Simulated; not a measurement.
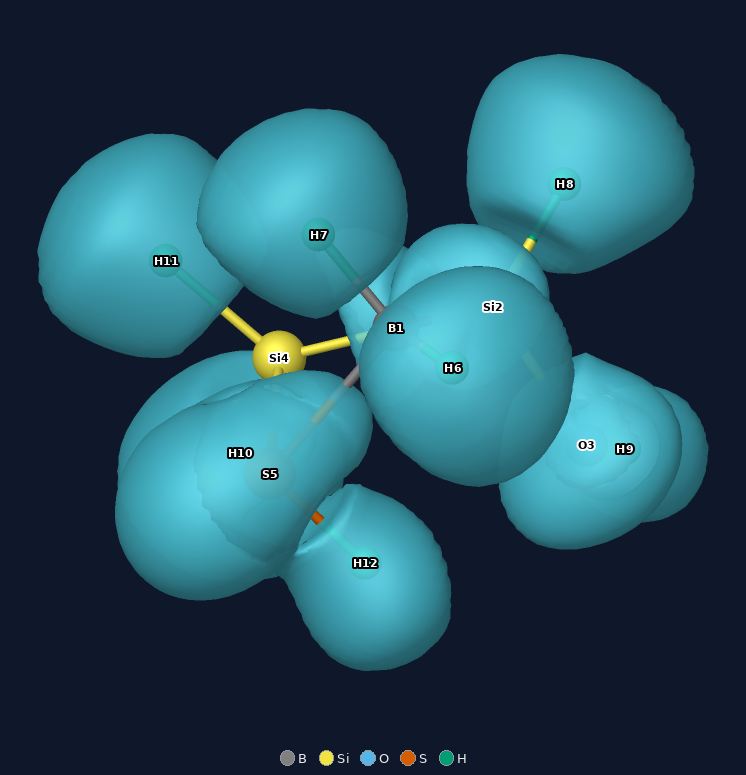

BH$_{7}$OSSi$_{2}$. Isosurface of the electron localisation function at 0.75 (cyan), seen from one side. Core shells and regions of very low density are left out.

Computed with an electronic-structure code, RKS PBE/def2-SVP.

Input file:

```
crystal:
  periodic: [false, false, false]
  atoms:
    - { symbol: B, position_ang: [-1.4943, 1.3892, 0.082] }
    - { symbol: Si, position_ang: [-0.7669, -0.2584, -0.4745] }
    - { symbol: O, position_ang: [-0.0859, -0.0817, -2.0403] }
    - { symbol: Si, position_ang: [0.8786, -0.8344, 0.9993] }
    - { symbol: S, position_ang: [2.3327, 0.6554, 1.0378] }
    - { symbol: H, position_ang: [-1.4718, 2.3893, -0.6432] }
    - { symbol: H, position_ang: [-2.0459, 1.529, 1.1254] }
    - { symbol: H, position_ang: [-1.7711, -1.2704, -0.5264] }
    - { symbol: H, position_ang: [0.2832, -0.9716, -2.209] }
    - { symbol: H, position_ang: [1.3987, -2.1276, 0.6225] }
    - { symbol: H, position_ang: [0.1865, -0.9763, 2.3562] }
    - { symbol: H, position_ang: [2.6334, 0.5023, -0.2958] }
basis:
  gaussian: { orbitals: def2-SVP }
hamiltonian:
  xc: pbe
relax:
  f_tol: 0.015
  max_steps: 40
output:
  orbitals: {}
```

Command:

```sh
dft run input.yaml --threads 2 --pin off --max-ram 3072MiB --backend cpu --events-out ev --progress --plain --runs-dir out
```

The fields are those of the relaxed geometry.

**What do the ELF domains correspond to?**

The surface consists of one region between bonded B–Si atoms (shared pairs), one region between bonded Si–Si atoms (shared pairs), five regions around hydrogen nuclei, one joined region spread over several atoms (H, O), in which their bonds and any lone pairs are merged and one joined region spread over several atoms (H, S), in which their bonds and any lone pairs are merged.

Values along some short contacts:
Si–O (1.71 Å): the ELF peaks at about 0.85 between the atoms, as expected for a shared but strongly polarised pair. Si–B (2.01 Å): the ELF peaks at about 1 between the atoms; a covalent bond.

Run time: the PBE/def2-SVP relaxation behind this (12 atoms in its input) took 64 s on 2 threads of Arm Neoverse V1, with a peak memory of 0.16 GiB. The host was shared with other jobs. The program was a development build.
